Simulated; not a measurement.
# Amorphous 92HfO₂-8Al₂O₃ (mol %): density of states by PBEsol, PBE, r²SCAN and HSE06

Amorphous 92HfO₂-8Al₂O₃ (mol %). The cell has 76 atoms. It was melted and quenched with a classical force field, with Zr in place of Hf, then relaxed with PBE. The same atoms were then run with PBEsol, PBE, r²SCAN and HSE06, each at the Γ point alone. Each curve has its zero at its own highest filled level.

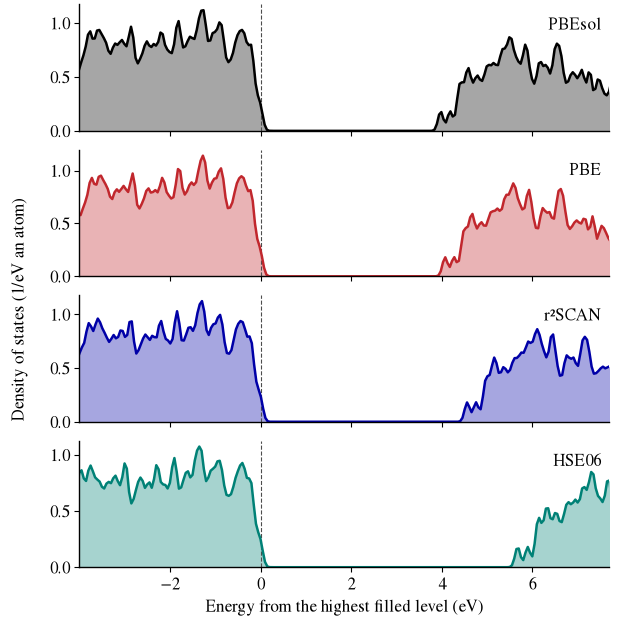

```
functional  gap (eV)
    PBEsol      3.97
       PBE      4.07
    r²SCAN      4.56
     HSE06      5.67
```

From PBEsol to HSE06 the gap grows by 1.70 eV, from 3.97 to 5.67 eV. Spin–orbit coupling is left out.

Values given without a source come from calculations.

What the underlying runs cost (SCF and DOS, Hf11Al2O25, 76 atoms, k-mesh 1×1×1), all on 4 threads of Intel Xeon 6975P-C (Granite Rapids), shared host:

| level | cutoff | wall time |
| --- | --- | --- |
| PBE | 420 eV | 16 s |
| HSE06 | 420 eV | 4.3 min |
| r2SCAN | 500 eV | 31 s |
| PBEsol | 420 eV | 16 s |
